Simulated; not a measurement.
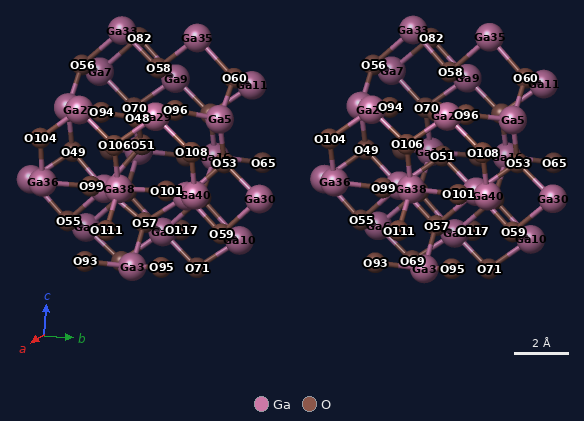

Two geometries of a defect cell of composition Ga47O73 (cell charge +3), drawn at one scale. One is the start of a relaxation, the other its converged end. A ball-and-stick model of the atoms within 5.0 Å of the atom that moves most (axes of the cell of the calculation (origin shifted)), seen slightly off an axis.

The calculation used DFT, PBEsol, PAW, plane waves. Set-up: plane-wave cutoff 420 eV; k-point mesh 1 × 1 × 1; mesh shifted by (0.25, 0.25, 0.25); no spin polarisation; atoms relaxed in a fixed cell; force threshold 0.03 eV/Å; at most 80 steps.

**Which one is relaxed?**

The left one is the relaxed one. The atom that moves furthest is an O atom (0.52 Å along [1 −3 3]). By element the largest moves are O 0.52 Å, Ga 0.19 Å. The lattice vectors keep their values. Among the contacts that change: Ga–O 1.949 → 2.633 Å, O–O 1.865 → 1.288 Å, O–O 1.835 → 1.400 Å, O–O 1.826 → 2.224 Å. New bonds form, among them: O–O (1.83 → 1.40 Å), O–O (1.87 → 1.29 Å). Bonds break, among them: Ga–O (1.95 → 2.63 Å). Among the angles between lasting bonds that change: O–Ga–O 101.5° → 85.7°, Ga–O–Ga 95.6° → 110.7°, O–Ga–O 94.0° → 102.4°. After 10 geometry steps the energy has fallen by 3.180 eV per cell of the calculation. Largest force component: 1.8 eV/Å at the start, 0.013 eV/Å at the end. The run took 18 s on 1 × NVIDIA GB200 with 8 threads of Arm Neoverse-V2, peak memory 2.1 GiB.

Limits of the set-up: the cell is charged, on a uniform background, and energies carry no finite-size correction.
